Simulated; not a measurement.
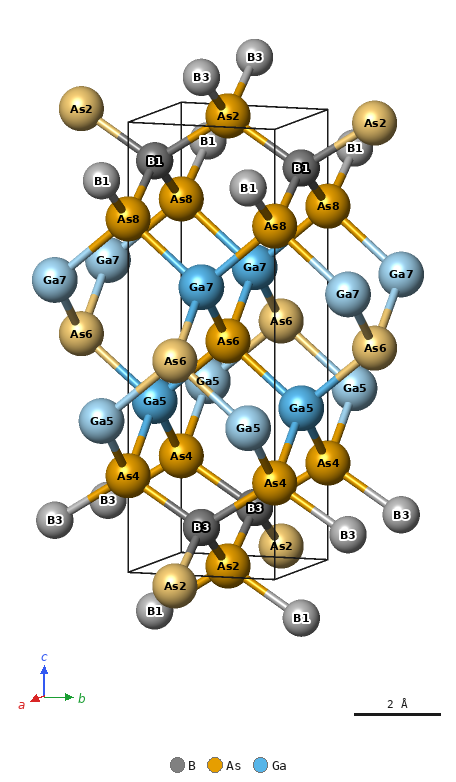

Figure 1. The structure as given in the input (ball-and-stick view of the cell of the calculation, seen slightly off an axis; neighbours outside the cell are drawn fainter; atoms are numbered from 1 in the order of the input). An atom can appear more than once, as a periodic image.

**Single-point calculation, with input and output: GaBAs2 (part 1 of 2)**

GaBAs2 (8 atoms in the cell), computed with DFT, PBE with spin-orbit coupling, plane waves, PAW.

The structure was built on a prototype by a generator; it need not be a known phase. The geometry comes from this level: r2SCAN. Figures and captions count atoms from 1; the log counts them from 0 in places.

## Input file
```yaml
crystal:
  lattice:
    - [3.6649759228, 0.0, 0.0]
    - [0.0, 3.6649759228, 0.0]
    - [0.0, 0.0, 10.6756147085]
  atoms:
    - { symbol: B, position: [0.5, 0.0, 0.8922461323] }
    - { symbol: As, position: [0.5, 0.5, 0.0] }
    - { symbol: B, position: [0.0, 0.5, 0.1077538677] }
    - { symbol: As, position: [0.0, 0.0, 0.2146724609] }
    - { symbol: Ga, position: [0.5, 0.0, 0.358470936] }
    - { symbol: As, position: [0.5, 0.5, 0.5] }
    - { symbol: Ga, position: [0.0, 0.5, 0.641529064] }
    - { symbol: As, position: [0.0, 0.0, 0.7853275391] }
kpoints:
  mp_grid: { grid: [8, 8, 4] }
  band_path:
    path:
      - [0.0, 0.0, 0.0]
      - [0.0, 0.5, 0.0]
      - [0.5, 0.5, 0.0]
      - [0.0, 0.0, 0.5]
      - [0.0, 0.5, 0.5]
      - [0.5, 0.5, 0.5]
      - [0.0, 0.0, 0.494792]
    npoints: 1
hamiltonian:
  xc: pbe
scf:
  occupations: { method: fermi_dirac, width: 0.02 }
  n_extra_bands: 12
magnetization:
  noncollinear: true
  spin_orbit: true
output:
  forces: true
  stress: true
  eigenvalues: true
  write_density: true
  write_potential: true
  elf: true
  volumetric_format: npy
```

Launched with:
```bash
dft run input.yaml --threads 4 --pin off --max-ram 6451MiB --backend cpu --events-out ev --progress --plain --runs-dir out
```

## The program's output
```
scf.n_extra_bands = 12 over 92 filled bands (N_el = 92.0): the run solves 104 bands
Engine: dft, x86_64-unknown-linux-gnu
Pseudopotentials: kind: paw_fr
Pseudopotential: B, paw_fr, valence charge 3, recommended cutoff 420 eV (normal), B.paw#standard-fr
Pseudopotential: As, paw_fr, valence charge 15, recommended cutoff 420 eV (normal), As.paw#standard-fr
Pseudopotential: Ga, paw_fr, valence charge 13, recommended cutoff 420 eV (normal), Ga.paw#standard-fr
Functional definition: PBE
  parameter kappa = 0.804
  parameter beta = 0.06672455060314922
  exchange = pbe_x(kappa = kappa, mu = beta*pi^2/3)
  correlation = pbe_c(beta = beta)
non-collinear run that drives no moment, with spin-orbit: no starting moment large enough to seed its density (crystal.atoms[].spin), no starting occupations that ask for one, no magnetisation constraint and no magnetic field, so the semilocal B_xc is pinned to zero
Crystal: 8 atoms, lattice volume = 143.395 Å³
Basis set: ecut = 420 eV, 2811 PW (Γ), exchange–correlation on 50×50×144 points (8 copies of the dense FFT grid, shifted against one another)
Bands: 104, of which v1, the nominal top of the filled ones, is band 92 counted from 1 (91 counted from 0)
Symmetry: 8 space group operations + 8 with time reversal
Magnetic group: BNS 115.284 (UNI 944), of the structure as read, at distance tolerance 5.2e-5 Å
k-points: 45 of 256 (time reversal used)
Projection manifold: j_resolved (fully-relativistic pseudo-atomic orbitals)
Non-local potential: B, projectors of the file, l = 0: 2, l = 1: 4, l = 2: 2
Non-local potential: As, projectors of the file, l = 0: 2, l = 1: 4, l = 2: 6, l = 3: 2
Non-local potential: Ga, projectors of the file, l = 0: 2, l = 1: 4, l = 2: 6, l = 3: 2
PAW form: soft (Blöchl's): semilocal exchange-correlation on the pseudo side does not see the compensation charge
PAW one-centre angular grid: B, 110 points (default); XC on 64 Gauss nodes
PAW one-centre angular grid: As, 590 points (default); XC on 64 Gauss nodes
PAW one-centre angular grid: Ga, 590 points (default); XC on 64 Gauss nodes
Initial density: superposition of atomic densities (chi_scale 0.1, normalization cell, long waves kept (reshape's long-wave potential 0.74 eV rms))
Initial wavefunctions: pseudopotential atomic-orbital guess
Functional: x = pbe(κ = 0.804, μ = 0.2195149727645171), c = pbe(β = 0.06672455060314922)
SCF iter   1: F=—  HF=-27304.849213 eV  |F-HF|=—  |Δ(HF+E_count)|=         —  Δρ=5.04e-2  dr2=8.23e0  dr2_m=0.00e0 (ungated)  ethr=3.10e-3  |M|=0.00e0 ∫|m|=0.00e0 μB  |m|>n=0.0e0 m-floor=0.0e0 τ_xc=0.0e0  β_m=0.30  ⟨swp⟩=6.3  Hψ=20483  notcnv=0
preconditioner: auto → Resta (q_TF=auto, 2.534 Å⁻¹)  ε∞=4.0  [insulator: Δε(μ)=0.334 eV  Ē_g=12.818 eV  σ=0.020 eV  W_gap=1.00  n_scr=48 (ndim 8)  ℏωp=22.4 eV  f_vac=0.000  D(μ)=0.00/eV (n_scr^D=0)  ε∞_Penn≈4.0]
spin=Noncollinear: Resta preconditioning applied to the charge; magnetization (m_x, m_y, m_z) channels mix plain (no charge-response kernel on spin).
SCF iter   2: F=—  HF=-27303.731146 eV  |F-HF|=—  |Δ(HF+E_count)|=    1.12e0  Δρ=3.49e-2  dr2=2.71e0  dr2_m=0.00e0 (ungated)  ethr=3.10e-3  |M|=0.00e0 ∫|m|=0.00e0 μB  |m|>n=0.0e0 m-floor=0.0e0 τ_xc=0.0e0  β_m=0.52  ⟨swp⟩=2.8  Hψ=6068  notcnv=0  defer=230
SCF iter   3: F=—  HF=-27303.163342 eV  |F-HF|=—  |Δ(HF+E_count)|=   5.68e-1  Δρ=1.17e-2  dr2=2.03e-1  dr2_m=0.00e0 (ungated)  ethr=2.94e-3  |M|=0.00e0 ∫|m|=0.00e0 μB  |m|>n=0.0e0 m-floor=0.0e0 τ_xc=0.0e0  β_m=0.62  ⟨swp⟩=3.1  Hψ=6496  notcnv=0  defer=234
SCF iter   4: F=—  HF=-27303.140588 eV  |F-HF|=—  |Δ(HF+E_count)|=   2.28e-2  Δρ=3.75e-3  dr2=2.27e-2  dr2_m=0.00e0 (ungated)  ethr=2.20e-4  |M|=0.00e0 ∫|m|=0.00e0 μB  |m|>n=0.0e0 m-floor=0.0e0 τ_xc=0.0e0  β_m=0.61  ⟨swp⟩=2.9  Hψ=8086  notcnv=0  defer=232
SCF iter   5: F=—  HF=-27303.140426 eV  |F-HF|=—  |Δ(HF+E_count)|=   1.62e-4  Δρ=1.23e-3  dr2=2.89e-3  dr2_m=0.00e0 (ungated)  ethr=2.47e-5  |M|=0.00e0 ∫|m|=0.00e0 μB  |m|>n=0.0e0 m-floor=0.0e0 τ_xc=0.0e0  β_m=0.65  ⟨swp⟩=2.0  Hψ=7165  notcnv=0  defer=232
SCF iter   6: F=—  HF=-27303.142518 eV  |F-HF|=—  |Δ(HF+E_count)|=   2.09e-3  Δρ=6.51e-4  dr2=4.48e-4  dr2_m=0.00e0 (ungated)  ethr=3.14e-6  |M|=0.00e0 ∫|m|=0.00e0 μB  |m|>n=0.0e0 m-floor=0.0e0 τ_xc=0.0e0  β_m=0.76  ⟨swp⟩=2.0  Hψ=7096  notcnv=0  defer=232
SCF iter   7: F=—  HF=-27303.143158 eV  |F-HF|=—  |Δ(HF+E_count)|=   6.40e-4  Δρ=1.51e-4  dr2=2.85e-5  dr2_m=0.00e0 (ungated)  ethr=4.87e-7  |M|=0.00e0 ∫|m|=0.00e0 μB  |m|>n=0.0e0 m-floor=0.0e0 τ_xc=0.0e0  β_m=0.71  ⟨swp⟩=2.0  Hψ=8727  notcnv=0  defer=232
SCF iter   8: F=—  HF=-27303.143141 eV  |F-HF|=—  |Δ(HF+E_count)|=   1.73e-5  Δρ=5.36e-5  dr2=2.83e-6  dr2_m=0.00e0 (ungated)  ethr=3.10e-8  |M|=0.00e0 ∫|m|=0.00e0 μB  |m|>n=0.0e0 m-floor=0.0e0 τ_xc=0.0e0  β_m=0.86  ⟨swp⟩=2.0  Hψ=8656  notcnv=0  defer=232
SCF iter   9: F=—  HF=-27303.143148 eV  |F-HF|=—  |Δ(HF+E_count)|=   7.40e-6  Δρ=9.35e-6  dr2=1.44e-7  dr2_m=0.00e0 (ungated)  ethr=3.08e-9  |M|=0.00e0 ∫|m|=0.00e0 μB  |m|>n=0.0e0 m-floor=0.0e0 τ_xc=0.0e0  β_m=0.85  ⟨swp⟩=2.0  Hψ=8054  notcnv=0  defer=232
SCF iter  10: F=-27303.143148 eV  HF=-27303.143148 eV  |F-HF|=4.11e-9  |Δ(HF+E_count)|=   1.75e-7  Δρ=3.97e-6  dr2=3.15e-8  dr2_m=0.00e0 (ungated)  ethr=1.09e-10  |M|=0.00e0 ∫|m|=0.00e0 μB  |m|>n=0.0e0 m-floor=0.0e0 τ_xc=0.0e0  ⟨swp⟩=15.7  Hψ=37933  notcnv=0
SCF 1 converged in 10 iterations: F = -27303.143148 eV  dr2 = 3.15e-8
  greatest PAW one-centre occupation: 0.999 electrons in one spin orbital (limit 2), on the As atom at site 1 (counted from 0), in its partial waves of l = 2
```

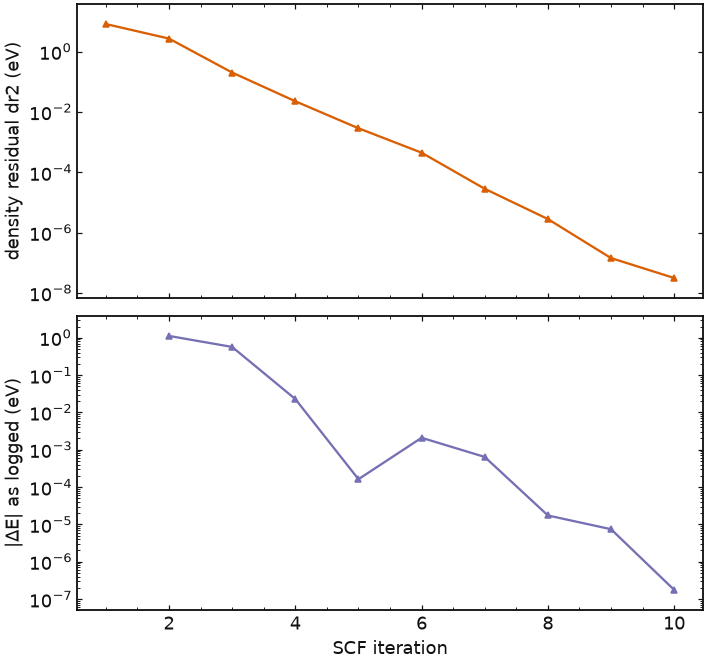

Figure 2. Convergence of the self-consistent field: density residual dr2 and size of the energy change against the SCF iteration. The residual falls at every step.

```
NSCF: frozen V_eff on 7 k-points
SCF converged after 10 iterations
Magnetization: |M| = 0.0000 μB,  M = (+0.0000, +0.0000, +0.0000) μB
Absolute magnetization: 0.0000 μB (∫|m|)
  site 0: m = (+0.0000, +0.0000, +0.0000) μB, |m| = 0.0000 μB  (R = 0.89 Å)
  site 1: m = (+0.0000, +0.0000, +0.0000) μB, |m| = 0.0000 μB  (R = 0.89 Å)
  site 2: m = (+0.0000, +0.0000, +0.0000) μB, |m| = 0.0000 μB  (R = 0.89 Å)
  site 3: m = (+0.0000, +0.0000, +0.0000) μB, |m| = 0.0000 μB  (R = 0.89 Å)
  site 4: m = (+0.0000, +0.0000, +0.0000) μB, |m| = 0.0000 μB  (R = 0.98 Å)
  site 5: m = (+0.0000, +0.0000, +0.0000) μB, |m| = 0.0000 μB  (R = 0.98 Å)
  site 6: m = (+0.0000, +0.0000, +0.0000) μB, |m| = 0.0000 μB  (R = 0.98 Å)
  site 7: m = (+0.0000, +0.0000, +0.0000) μB, |m| = 0.0000 μB  (R = 0.89 Å)
Free energy (F): -27303.143148 eV
Harris-Foulkes:  -27303.143148 eV  (|F-HF|=4.11e-9)
Internal energy: -27303.143137 eV  (E = F + TS)
E sigma→0 (E₀):  -27303.143143 eV
Entropy (-TS):   -0.000011 eV (-0.001 meV/atom)
Fermi energy:    10.088904 eV
--- Per-component energies (eV) ---
  E_band       = -1029.013495
  E_kinetic    = 738.348416
  E_local      = -11290.943552  (includes V_loc(G=0)·N_el)
  E_nonlocal   = -1806.783780
  E_hartree    = 5871.322062
  E_xc         = -518.945218
  E_vxc        = -509.167852  (∫ρ·V_xc dr)
  E_paw        = -11479.092227  (= ΣΔE_a)
  E_vpaw       = 96.894885  (= ΣTr[D̂ρ^β])
  E_aug_tail   = -0.000191  (compensation charges beyond the density's cutoff)
  E_ewald      = -8817.048647
  E_smearing   = -0.000011  (= −TS)
  E_closure    = 0.000000  (closes the sum)
  Σ components = -27303.143148   (vs F -27303.143148, Δ=0.00e0)
--- Forces (eV/Å), atoms counted from 1 ---
  atom   1  B     -0.00000000    -0.00000000     0.00020584
  atom   2  As     0.00000000     0.00000000    -0.00000000
  atom   3  B     -0.00000000    -0.00000000    -0.00020584
  atom   4  As     0.00000000     0.00000000    -0.21807225
  atom   5  Ga    -0.00000000    -0.00000000    -0.01052831
  atom   6  As     0.00000000     0.00000000    -0.00000000
  atom   7  Ga    -0.00000000    -0.00000000     0.01052831
  atom   8  As    -0.00000000     0.00000000     0.21807225
  max |Σ_I F_I| component: 9.19e-16 eV/Å
--- Stress (GPa, compression-positive) ---
        2.313341       0.000000       0.000000
        0.000000       2.313341       0.000000
        0.000000       0.000000       2.909217
  P = ⅓ Tr σ = 2.5120 GPa (25.120 kbar)
--- Band table (eV; the first three rows and the last of 45) ---
```

Timing: the run behind this (8 atoms in its input) needed 62 s of wall time on 4 threads of Intel Xeon Platinum 8488C (Sapphire Rapids), with a peak memory of 2.2 GiB. The host was shared, and the program was a development build.
